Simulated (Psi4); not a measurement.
# Run report: CH2F2, polarizability calculation

- system: CH2F2
- method: HF/def2-QZVPPD, RHF (Psi4 1.11)

The geometry comes from this level: PBE0-D4/def2-TZVP.

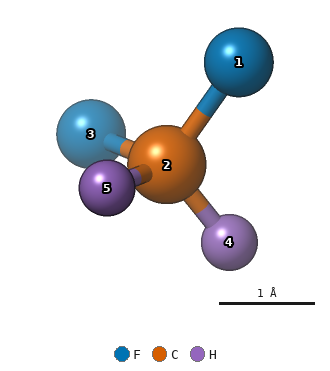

**Figure 1.** The structure (ball-and-stick view, seen at a tilt; atoms are numbered from 1 in the order of the input). Bond lengths as drawn: C–F 1.35 Å and C–H 1.09 Å.

### The input (job.py)
```python
import psi4

psi4.set_memory(1600000000)
psi4.set_num_threads(1)
psi4.set_output_file('run.log', False)

molecule = psi4.geometry("""
F     -2.02824305     0.36131564     1.31959575
C      0.01908623    -0.03193637    -0.15552446
F      2.06074634    -0.33863892     1.34775267
H     -0.26966392    -1.76292550    -1.24627438
H      0.31237173     1.63310132    -1.34378425
units bohr
symmetry c1
""")

psi4.set_options({
    'basis': 'def2-QZVPPD',
    'puream': True,
    'scf_type': 'df',
})

E = psi4.properties("scf", properties=['dipole_polarizabilities'])
print('E =', round(E, 9))
```

Hardware: 1 thread of Intel Xeon (Sapphire Rapids), 16 GiB of memory available, shared host.

Run as:
```bash
python job.py
```

### The program's output
```
h
    h
    h

    -----------------------------------------------------------------------

    Memory:     1.5 GiB
    Threads:    1
                ecpint, einsums, f̶o̶r̶t̶e̶, gauxc, gcp, g̶d̶m̶a̶, geometric, g̶p̶u̶_̶d̶f̶c̶c̶,
                i̶n̶t̶e̶g̶r̶a̶t̶o̶r̶x̶x̶, i̶p̶i̶, libefp, m̶d̶i̶, m̶p̶2̶d̶, m̶r̶c̶c̶, ooo,
                o̶p̶e̶n̶f̶e̶r̶m̶i̶o̶n̶p̶s̶i̶4̶, pcmsolver, p̶s̶i̶4̶f̶o̶c̶k̶c̶i̶, p̶s̶i̶x̶a̶s̶,
                p̶y̶e̶i̶n̶s̶u̶m̶s̶, r̶e̶s̶p̶, s̶i̶m̶i̶n̶t̶, s̶n̶s̶m̶p̶2̶,
                v̶2̶r̶d̶m̶_̶c̶a̶s̶s̶c̶f̶

   => Loading Basis Set <=

    Name: DEF2-QZVPPD
    Role: ORBITAL
    Keyword: BASIS

         ---------------------------------------------------------
                                   SCF
                              RHF Reference
                        1 Threads,   1525 MiB Core
         ---------------------------------------------------------

  ==> Geometry <==

    Molecular point group: c1
    Full point group: C1

    Geometry (in Bohr), charge = 0, multiplicity = 1:

       Center              X                  Y                   Z               Mass
    ------------   -----------------  -----------------  -----------------  -----------------
         F           -2.045346402337     0.362916314823     0.431371189521    18.998403162730
         C            0.001982877663    -0.030335695177    -1.043749020479    12.000000000000
         F            2.043642987663    -0.337038245177     0.459528109521    18.998403162730
         H           -0.286767272337    -1.761324825177    -2.134498940479     1.007825032230
         H            0.295268377663     1.634701994823    -2.232008810479     1.007825032230

  Running in c1 symmetry.

  Rotational constants: A =      1.66146  B =      0.35522  C =      0.31074 [cm^-1]
  Rotational constants: A =  49809.34451  B =  10649.09100  C =   9315.63596 [MHz]
  Nuclear repulsion =   77.468210557766199

  Charge       = 0
  Multiplicity = 1
  Electrons    = 26
  Nalpha       = 13
  Nbeta        = 13

  ==> Algorithm <==

  SCF Algorithm Type is DF.
  DIIS enabled.
  MOM disabled.
  Fractional occupation disabled.
  Guess Type is SAD.
  Energy threshold   = 1.00e-06
  Density threshold  = 1.00e-06
  Integral threshold = 1.00e-12

  ==> Primary Basis <==

  Basis Set: DEF2-QZVPPD
    Blend: DEF2-QZVPPD
    Number of shells: 81
    Number of basis functions: 261
    Number of Cartesian functions: 319
    Spherical Harmonics?: true
    Max angular momentum: 4

   => Loading Basis Set <=

    Name: (DEF2-QZVPPD AUX)
    Role: JKFIT
    Keyword: DF_BASIS_SCF

  ==> Integral Setup <==

  DFHelper Memory: AOs need 0.148 GiB; user supplied 1.118 GiB.
  SCF_SUBTYPE=INCORE selected. In-core MEM_DF algorithm will be used.
  Using in-core AOs.

  ==> MemDFJK: Density-Fitted J/K Matrices <==

    J tasked:                   Yes
    K tasked:                   Yes
    wK tasked:                   No
    Memory [MiB]:              1144
    Algorithm:                 Core
    Schwarz Cutoff:           1E-12
    Mask sparsity (%):       0.8632
    Fitting Condition:        1E-10

   => Auxiliary Basis Set <=

  Basis Set: (DEF2-QZVPPD AUX)
    Blend: DEF2-UNIVERSAL-JKFIT
    Number of shells: 87
    Number of basis functions: 265
    Number of Cartesian functions: 315
    Spherical Harmonics?: true
    Max angular momentum: 4

  Minimum eigenvalue in the overlap matrix is 4.8159200846E-06.
  Reciprocal condition number of the overlap matrix is 4.6011751514E-07.
    Using symmetric orthogonalization.

  ==> Pre-Iterations <==

  SCF Guess: Superposition of Atomic Densities via on-the-fly atomic UHF (no occupation information).

   -------------------------
    Irrep   Nso     Nmo
   -------------------------
     A        261     261
   -------------------------
    Total     261     261
   -------------------------

  ==> Iterations <==

                           Total Energy        Delta E     RMS |[F,P]|

   @DF-RHF iter SAD:  -237.37280100674963   -2.37373e+02   0.00000e+00
   @DF-RHF iter   1:  -237.97404650974275   -6.01246e-01   1.32481e-03 DIIS/ADIIS
   @DF-RHF iter   2:  -238.00820292427198   -3.41564e-02   7.75548e-04 DIIS/ADIIS
   @DF-RHF iter   3:  -238.01891668500346   -1.07138e-02   1.09639e-04 DIIS/ADIIS
   @DF-RHF iter   4:  -238.01945893650881   -5.42252e-04   1.98139e-05 DIIS
   @DF-RHF iter   5:  -238.01948154042483   -2.26039e-05   6.06457e-06 DIIS
   @DF-RHF iter   6:  -238.01948382198538   -2.28156e-06   1.75069e-06 DIIS
   @DF-RHF iter   7:  -238.01948403784260   -2.15857e-07   3.66697e-07 DIIS
  Energy and wave function converged.

  ==> Post-Iterations <==

    Orbital Energies [Eh]
    ---------------------

    Doubly Occupied:

       1A    -26.310082     2A    -26.310063     3A    -11.406159
       4A     -1.663497     5A     -1.602638     6A     -0.970456
       7A     -0.780114     8A     -0.772269     9A     -0.757919
      10A     -0.668838    11A     -0.634694    12A     -0.622537
      13A     -0.535530

    Virtual:

      14A      0.055347    15A      0.084630    16A      0.088282
      17A      0.091506    18A      0.127823    19A      0.129959
      20A      0.130890    21A      0.167381    22A      0.182728
      23A      0.226539    24A      0.238688    25A      0.255616
      26A      0.280288    27A      0.285563    28A      0.304007
      29A      0.304771    30A      0.306805    31A      0.325672
      32A      0.334776    33A      0.341183    34A      0.367414
      35A      0.377291    36A      0.379953    37A      0.404801
      38A      0.422968    39A      0.454754    40A      0.458717
      41A      0.547411    42A      0.582693    43A      0.621365
      44A      0.633835    45A      0.638555    46A      0.672320
      47A      0.695942    48A      0.701404    49A      0.726533
      50A      0.739942    51A      0.751430    52A      0.769472
      53A      0.769997    54A      0.777107    55A      0.809392
      56A      0.823018    57A      0.846294    58A      0.875924
      59A      0.914849    60A      0.926444    61A      0.936690
      62A      0.981658    63A      1.012910    64A      1.026826
      65A      1.054877    66A      1.094053    67A      1.240645
      68A      1.242260    69A      1.257324    70A      1.271728
      71A      1.276633    72A      1.366446    73A      1.394972
      74A      1.430742    75A      1.582908    76A      1.690326
      77A      1.787547    78A      1.900200    79A      1.919697
      80A      1.969095    81A      1.996116    82A      2.058515
      83A      2.086350    84A      2.113674    85A      2.127952
      86A      2.154296    87A      2.171008    88A      2.235499
      89A      2.260965    90A      2.291314    91A      2.307576
      92A      2.326381    93A      2.328865    94A      2.336714
      95A      2.344374    96A      2.344928    97A      2.357624
      98A      2.392937    99A      2.398677   100A      2.478851
     101A      2.627802   102A      2.776955   103A      2.801417
     104A      2.808823   105A      2.811264   106A      2.893855
     107A      2.952846   108A      2.968944   109A      3.004685
     110A      3.023319   111A      3.080601   112A      3.142801
     113A      3.184068   114A      3.187313   115A      3.310126
     116A      3.455190   117A      3.564671   118A      3.632380
     119A      3.654760   120A      3.722200   121A      3.730908
     122A      4.001762   123A      4.124514   124A      4.314520
     125A      4.464731   126A      4.524700   127A      4.563668
     128A      4.681474   129A      4.696247   130A      4.697017
     131A      4.810586   132A      4.818838   133A      4.969236
     134A      4.974817   135A      4.991152   136A      5.003872
     137A      5.113239   138A      5.264695   139A      5.306359
     140A      5.450294   141A      5.700785   142A      5.707104
     143A      5.797846   144A      5.798572   145A      5.799181
     146A      5.813394   147A      5.884998   148A      5.916324
     149A      6.007738   150A      6.019554   151A      6.139864
     152A      6.177226   153A      6.198908   154A      6.237763
     155A      6.291985   156A      6.301581   157A      6.350589
     158A      6.393480   159A      6.472741   160A      6.474509
     161A      6.530813   162A      6.608726   163A      6.732308
     164A      6.751354   165A      6.760861   166A      6.760909
     167A      6.780804   168A      6.852348   169A      6.956717
     170A      6.992861   171A      7.011567   172A      7.162099
     173A      7.188799   174A      7.233566   175A      7.290291
     176A      7.428058   177A      7.497936   178A      7.505266
     179A      7.515894   180A      7.609877   181A      7.626724
     182A      7.756933   183A      7.866284   184A      7.886928
     185A      8.027078   186A      8.031120   187A      8.046313
     188A      8.060730   189A      8.100574   190A      8.262889
     191A      8.315909   192A      8.677688   193A      8.683356
     194A      8.705412   195A      8.753834   196A      8.757359
     197A      8.775592   198A      9.099486   199A      9.219213
     200A      9.323672   201A      9.336160   202A      9.751525
     203A      9.807622   204A      9.981513   205A     10.049100
     206A     10.190519   207A     10.244673   208A     10.303847
     209A     10.647943   210A     12.000202   211A     12.000210
     212A     12.001023   213A     12.004533   214A     12.025341
     215A     12.077397   216A     12.083719   217A     12.108234
     218A     12.205078   219A     12.277899   220A     12.327288
     221A     12.387503   222A     12.417190   223A     12.546500
     224A     12.705329   225A     12.748945   226A     12.790484
     227A     12.800194   228A     12.895448   229A     13.707006
     230A     15.310840   231A     15.317974   232A     15.368355
     233A     15.393732   234A     15.594167   235A     15.613356
     236A     15.714723   237A     15.741626   238A     15.930661
     239A     16.003306   240A     16.268006   241A     16.270245
     242A     16.300594   243A     16.304870   244A     16.753462
     245A     16.805169   246A     16.822752   247A     16.849503
     248A     16.980673   249A     17.019783   250A     17.117838
     251A     17.118889   252A     17.436540   253A     17.516661
     254A     17.603382   255A     17.642796   256A     29.620014
     257A     56.037678   258A     56.243385   259A    150.137060
     260A    289.375196   261A    289.620899

    Final Occupation by Irrep:
              A
    DOCC [    13 ]
    NA   [    13 ]
    NB   [    13 ]

  @DF-RHF Final Energy:  -238.01948403784260

   => Energetics <=

    Nuclear Repulsion Energy =             77.4682105577661986
    One-Electron Energy =                -484.9058736621547610
    Two-Electron Energy =                 169.4181790665459459
    Total Energy =                       -238.0194840378426022

Computation Completed

Properties will be evaluated at   0.000000,   0.000000,   0.000000 [a0]

Properties computed using the SCF density matrix

 Multipole Moments:

 ------------------------------------------------------------------------------------
     Multipole            Electronic (a.u.)      Nuclear  (a.u.)        Total (a.u.)
 ------------------------------------------------------------------------------------

 L = 1.  Multiply by 2.5417464519 to convert [e a0] to [Debye]
 Dipole X            :         -0.0034704            0.0050676            0.0015973
 Dipole Y            :          0.0510848           -0.0757344           -0.0246496
 Dipole Z            :          1.7634525           -2.6109082           -0.8474557
 Magnitude           :                                                    0.8478156

 ------------------------------------------------------------------------------------

         ---------------------------------------------------------
                       CPSCF Linear Response Solver
         ---------------------------------------------------------

   ==> Requested Responses <==

    Dipole polarizabilities

   ==> Coupled-Perturbed RHF Solver <==

    Maxiter             =         100
    Convergence         =   1.000E-06
    Number of equations =           3
   -----------------------------------------------------
     Iter   Residual RMS      Max RMS  Remain  Time [s]
   -----------------------------------------------------
    Guess      1.985e+00    1.995e+00       3         1
        1      7.041e-01    8.437e-01       3         1
        2      2.166e-01    2.472e-01       3         1
        3      6.264e-02    6.574e-02       3         1
        4      1.505e-02    1.640e-02       3         2
        5      2.978e-03    3.831e-03       3         2
        6      6.203e-04    8.410e-04       3         2
        7      1.577e-04    1.999e-04       3         2
        8      3.036e-05    3.654e-05       3         3
        9      9.805e-06    1.238e-05       3         3
       10      2.441e-06    2.859e-06       3         3
       11      5.423e-07    6.258e-07       0         3
   -----------------------------------------------------

    Solver has converged.

   ==> Response Properties <==

    => Dipole polarizabilities <=

              X          Y          Z
    ----- ---------- ---------- ----------
      X     16.75444   -0.22432    0.00786
      Y     -0.22432   15.48279    0.01353
      Z      0.00786    0.01353   15.98474

	total time  =          5 seconds =       0.08 minutes
```

### Standard output
```
E = -238.019484038
```

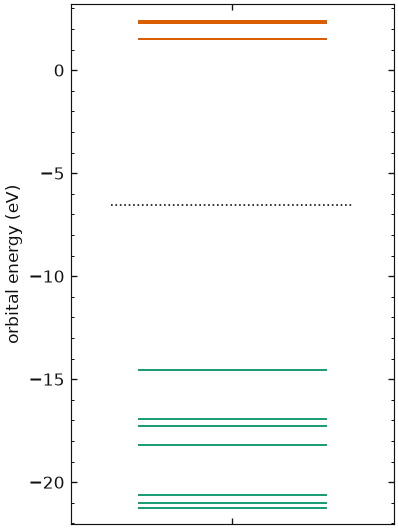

**Figure 2.** Orbital energies near the frontier; the dotted line parts filled from empty levels, and levels within 0.02 eV of each other stand side by side. Highest filled −14.57 eV, lowest empty 1.51 eV, 16.08 eV apart.

### Summary

| quantity | value |
| --- | --- |
| outcome | converged |
| total energy | −238.019484 hartree |
| basis functions | 261 |
| HOMO | −14.57 eV |
| LUMO | 1.51 eV |
| dipole moment | 2.15 D |
| wall time | 6.3 s |
| peak memory | 0.37 GiB |
